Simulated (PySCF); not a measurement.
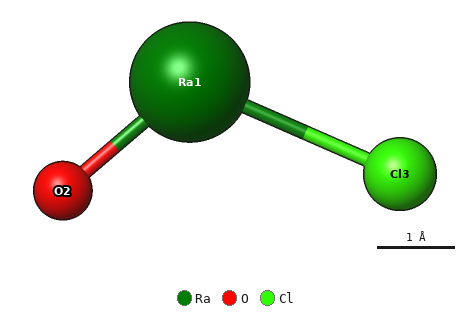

Fig. 1: The input geometry of run A (ball-and-stick view, seen at an oblique angle; atoms are numbered from 1 in the order of the input). Sticks mark near contacts. Bond lengths as drawn: Cl–Ra 3.00 Å and O–Ra 2.19 Å.

**RaClO: a changed input and its effect**

System: RaClO (Ra(O)(Cl)-), charge −1.
Method of run A: RKS PBE0, Ra CRENBL with ECP78, O def2-SVP, Cl def2-SVP; non-relativistic Hamiltonian with a scalar-relativistic core potential; density fitting (PySCF 2.14.0).

Text and figures count atoms from 1; the logs count them from 0 in places.

Input file, run A:
```python
mol = gto.M(atom='''
Ra     0.22390     0.00000    -0.42830
O      2.03867     0.00000     0.79410
Cl    -2.36453     0.00000     1.09440''',
    basis={'Ra': 'CRENBL', 'O': 'def2-SVP', 'Cl': 'def2-SVP'},
    ecp={'Ra': 'CRENBL'},
    charge=-1, spin=0)
mf = dft.RKS(mol, xc='PBE0')
mf.grids.atom_grid = (75, 302)  # f atoms: at least (60, 302), unpruned
mf = mf.density_fit()  # Ra AutoAux, O def2-universal-JKFIT, Cl def2-universal-JKFIT
mf.conv_tol = 1e-09; mf.max_cycle = 55
mf.kernel(dm0)
```

The script is an equivalent of the set-up of the self-consistent field. The run itself was carried out by a driver, which started from the orbitals of the step before it where there was one and computed the further properties.

Launched with:
```bash
OMP_NUM_THREADS=2 python <driver script>
```

Hardware: 2 threads of Arm Neoverse V1, 24 GiB of memory available, shared host.

Output (run A):
```
init E= -559.148643551066
  HOMO = -0.00426531421923287  LUMO = 0.0677121711984536  gap/eV = 1.95861
cycle= 1 E= -559.148643906657  delta_E= -3.56e-07  |g|= 0.000163  |ddm|= 0.00159
  HOMO = -0.00423947436035729  LUMO = 0.0677187265166712  gap/eV = 1.95808
cycle= 2 E= -559.148643892523  delta_E= 1.41e-08  |g|= 0.000308  |ddm|= 0.000748
  HOMO = -0.00427864336904957  LUMO = 0.0677175176916952  gap/eV = 1.95912
cycle= 3 E= -559.148643906135  delta_E= -1.36e-08  |g|= 0.000182  |ddm|= 0.000699
  HOMO = -0.00426370489890479  LUMO = 0.0677172989156451  gap/eV = 1.95870
cycle= 4 E= -559.148643914288  delta_E= -8.15e-09  |g|= 1.73e-05  |ddm|= 0.000245
  HOMO = -0.00426480773258113  LUMO = 0.0677167687988689  gap/eV = 1.95872
cycle= 5 E= -559.14864391438  delta_E= -9.16e-11  |g|= 4.5e-06  |ddm|= 6.92e-05
  HOMO = -0.0042658861311374  LUMO = 0.0677171993813288  gap/eV = 1.95876
Extra cycle  E= -559.148643914341  delta_E= 3.85e-11  |g|= 1.37e-05  |ddm|= 3.61e-05
converged SCF energy = -559.148643914341
```

For run B the input was changed thus:
```diff
-    basis={'Ra': 'CRENBL', 'O': 'def2-SVP', 'Cl': 'def2-SVP'},
+    basis={'Ra': 'CRENBL', 'O': 'def2-TZVP', 'Cl': 'def2-TZVP'},
-mf.conv_tol = 1e-09; mf.max_cycle = 55
+mf.conv_tol = 1e-08; mf.max_cycle = 55
```

Predict how the results change.

The total energy of run B is 162.1 kcal/mol lower, which measures the change of settings and not a stability. The largest force goes from 0.041 to 0.259 eV/Å. The SCF takes 16 iterations against 5. The basis functions go from 72 to 108.

Output (run B):
```
init E= -593.597449894435
  HOMO = 0.108592485166035  LUMO = 0.129727835887852  gap/eV = 0.57512
cycle= 1 E= -547.326141992387  delta_E= 46.3  |g|=  6.6  |ddm|= 16.7
  HOMO = -1.09806369953719  LUMO = -1.0633777490659  gap/eV = 0.94385
cycle= 2 E= -491.176883131059  delta_E= 56.1  |g|= 14.1  |ddm|= 24.3
  HOMO = -0.712993708553381  LUMO = -0.235938739302867  gap/eV = 12.98133
cycle= 3 E= -555.454778364399  delta_E= -64.3  |g|= 4.73  |ddm|= 17.2
  HOMO = 0.0471536660285434  LUMO = 0.0736019445354923  gap/eV = 0.71969
cycle= 4 E= -549.52444901565  delta_E= 5.93  |g|= 3.67  |ddm|= 7.04
  HOMO = -0.180872993618406  LUMO = -0.0622501103166471  gap/eV = 3.22789
cycle= 5 E= -557.895144301937  delta_E= -8.37  |g|= 2.57  |ddm|= 7.06
  HOMO = -0.0323311305906721  LUMO = 0.0224697919166419  gap/eV = 1.49121
cycle= 6 E= -558.745420863262  delta_E= -0.85  |g|= 1.55  |ddm|= 3.59
  HOMO = -0.158512487126687  LUMO = 0.0500249314691691  gap/eV = 5.67459
cycle= 7 E= -559.140933024904  delta_E= -0.396  |g|= 1.04  |ddm|= 3.97
  HOMO = 0.0542229477796239  LUMO = 0.0801953445827145  gap/eV = 0.70674
cycle= 8 E= -559.209724764743  delta_E= -0.0688  |g|= 0.887  |ddm|= 2.04
  HOMO = 0.0276679265206868  LUMO = 0.0735852816241817  gap/eV = 1.24947
cycle= 9 E= -559.372544062735  delta_E= -0.163  |g|= 0.365  |ddm|= 0.657
  HOMO = -0.00928285242388766  LUMO = 0.0637651016199966  gap/eV = 1.98774
cycle= 10 E= -559.406506469758  delta_E= -0.034  |g|= 0.0412  |ddm|= 0.543
  HOMO = -0.00733423425322695  LUMO = 0.0662697846662721  gap/eV = 2.00287
cycle= 11 E= -559.406966998398  delta_E= -0.000461  |g|= 0.00672  |ddm|= 0.0768
  HOMO = -0.00665419448972702  LUMO = 0.0668943293370613  gap/eV = 2.00136
cycle= 12 E= -559.406993162742  delta_E= -2.62e-05  |g|= 0.00329  |ddm|= 0.0319
  HOMO = -0.00612481134684128  LUMO = 0.06719276927109  gap/eV = 1.99507
cycle= 13 E= -559.406999285739  delta_E= -6.12e-06  |g|= 0.00127  |ddm|= 0.0163
  HOMO = -0.00593924085769896  LUMO = 0.0672831284713957  gap/eV = 1.99248
cycle= 14 E= -559.407000266441  delta_E= -9.81e-07  |g|= 0.000409  |ddm|= 0.00712
  HOMO = -0.00596100993456964  LUMO = 0.0672922272366683  gap/eV = 1.99332
cycle= 15 E= -559.40700036541  delta_E= -9.9e-08  |g|= 6.86e-05  |ddm|= 0.00246
  HOMO = -0.00596550283194312  LUMO = 0.0672939470009885  gap/eV = 1.99349
cycle= 16 E= -559.407000374271  delta_E= -8.86e-09  |g|= 3.6e-05  |ddm|= 0.00101
  HOMO = -0.00595018081092841  LUMO = 0.0672948508992368  gap/eV = 1.99310
Extra cycle  E= -559.407000371784  delta_E= 2.49e-09  |g|= 0.000122  |ddm|= 0.000161
converged SCF energy = -559.407000371784
```

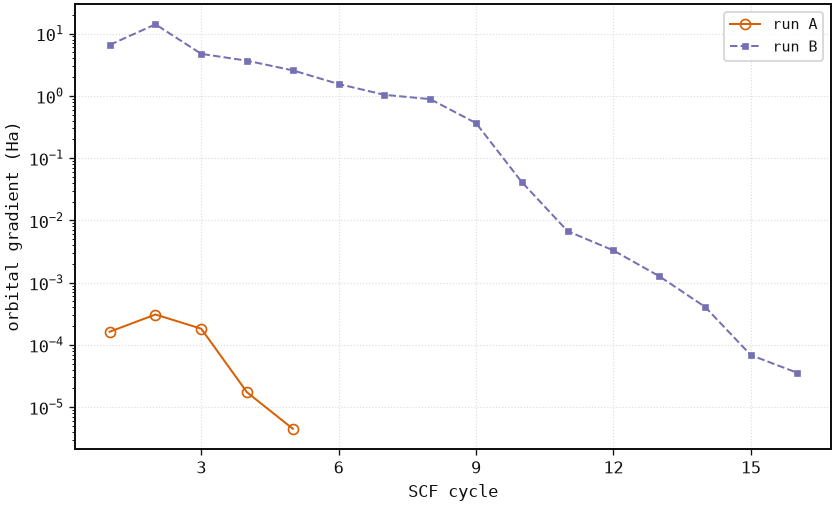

Fig. 2: Convergence of the two runs: orbital gradient against the SCF cycle. Run A takes 5 cycles in all, and run B takes 16.

The two runs side by side:

| quantity | run A | run B |
| --- | --- | --- |
| outcome | converged | converged |
| total energy (hartree) | −559.148644 | −559.407000 |
| HOMO (eV) | −0.12 | −0.16 |
| LUMO (eV) | 1.84 | 1.83 |
| largest force (eV/Å) | 0.041 | 0.259 |
| SCF iterations | 5 | 16 |
| basis functions | 72 | 108 |
| wall time (shared host) | 3.7 s | 4.1 s |
